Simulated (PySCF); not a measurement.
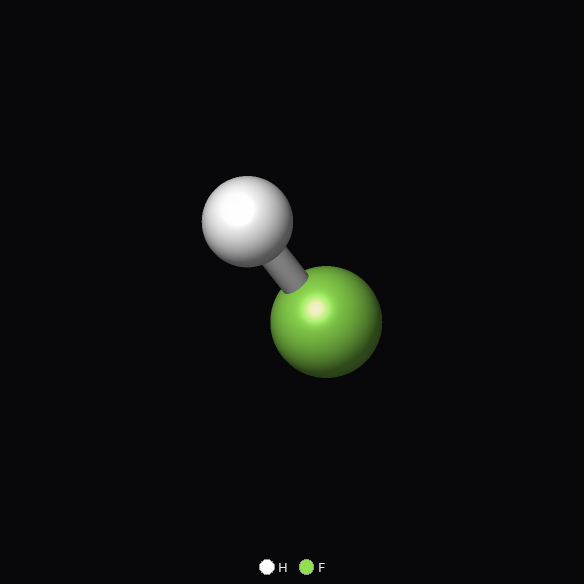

A ball-and-stick model of a molecule.

The geometry was computed by an optimisation with PBE0-D4/def2-TZVP. No frequency run is at hand to confirm it as a minimum.

Question: Count the atoms of each element.

Answer: HF, 2 atoms: 1 hydrogen and 1 fluorine.

Question: Which point group does it belong to?

Answer: C∞v.

Question: How many bonds of each kind are drawn?

Answer: 1 F–H. Sticks follow a distance rule.

Time and hardware: the PBE0-D4/def2-TZVP relaxation behind this (2 atoms in its input) took 1.6 s (wall time) on 4 threads of Arm Neoverse V2. The host was shared with other jobs, which can slow a run.
